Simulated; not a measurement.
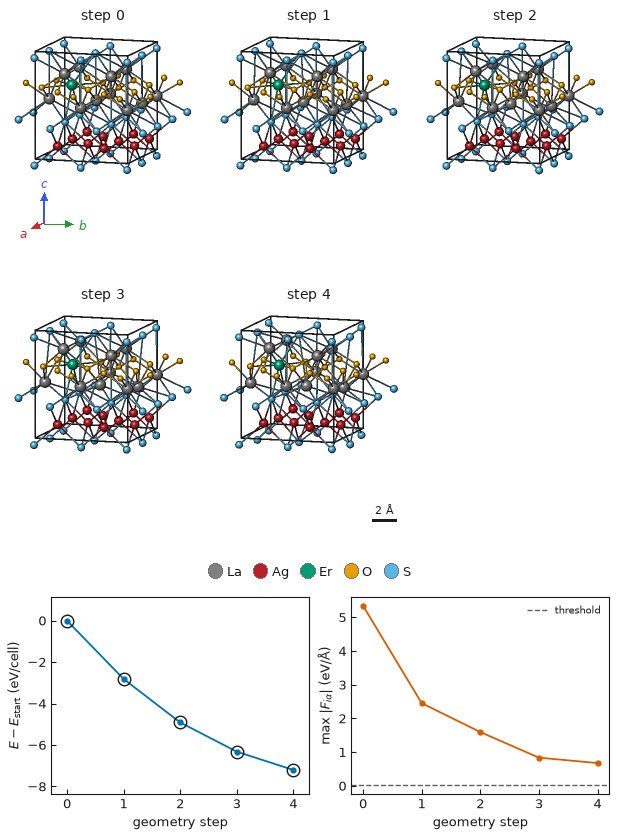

Frames of a relaxation of a defect cell of composition La8ErAg8S8O7, marked on the history of the run. Style: ball-and-stick. Shown: the cell of the calculation (origin shifted), slightly off an axis.

Atoms near the defect were shaken at random by about 0.03 Å in each direction, so part of the fall in energy undoes that.

Level of theory: DFT r2SCAN, scalar-relativistic, plane waves, PAW. Set-up: plane-wave cutoff 500 eV; k-point mesh 2 × 2 × 2; occupations gaussian; smearing width 0.02 eV; mesh shifted by (0.5, 0.5, 0.5); collinear spin; atoms relaxed in a fixed cell; force threshold 0.03 eV/Å; at most 40 steps.

Question: What happens along the run?

Answer: The run was cut off at its time limit before the relaxation converged, so the last structure is only a point on the way. The atom that moves furthest is a La atom (0.64 Å roughly along [0 1 −1]). By element the largest moves are La 0.64 Å, S 0.31 Å, O 0.27 Å, Ag 0.19 Å, Er 0.16 Å. The cell doesn't change. Near-neighbour distances that change, for instance: La–La 4.126 → 3.347 Å, La–La 4.033 → 3.262 Å, Er–La 2.310 → 2.968 Å, Er–La 2.351 → 2.987 Å. Among the angles between lasting bonds that change: La–O–La 104.9° → 139.5°, La–O–La 104.6° → 137.4°, La–O–La 106.3° → 138.6°. Over 4 geometry steps the energy falls by 7.202 eV per cell of the calculation. Largest force component: 5.3 eV/Å at the start, 0.68 eV/Å at the end. From step 0 to 1: a La atom moves most (0.19 Å), energy −2.813 eV per cell of the calculation. From step 1 to 2: a La atom moves most (0.19 Å), energy −2.097 eV per cell of the calculation. From step 2 to 3: La atoms move most (0.20 Å), energy −1.409 eV per cell of the calculation. From step 3 to 4: an S atom moves most (0.20 Å), energy −0.883 eV per cell of the calculation.

| step | E − E(0), meV/atom | largest force component, eV/Å |
| --- | --- | --- |
| 0 | 0.00 | 5.3469 |
| 1 | -87.90 | 2.4554 |
| 2 | -153.42 | 1.5973 |
| 3 | -197.47 | 0.8381 |
| 4 | -225.07 | 0.6769 |

Limits of the set-up: the periodic images lie only 8.1 Å apart, so the values are limited by the cell's size; 4f states are treated without a Hubbard U.

Time and hardware: the r2SCAN relaxation behind this (32 atoms in its input) was stopped at its time limit after 35 min of wall time on 8 threads of Arm Neoverse V1, with a peak memory of 7.9 GiB. Command: `dft run input.yaml --threads 8 --pin off --max-ram 14336MiB --backend cpu --events-out ev --progress --plain --runs-dir out`. The host was shared, so the time is rough. The program was a development build.
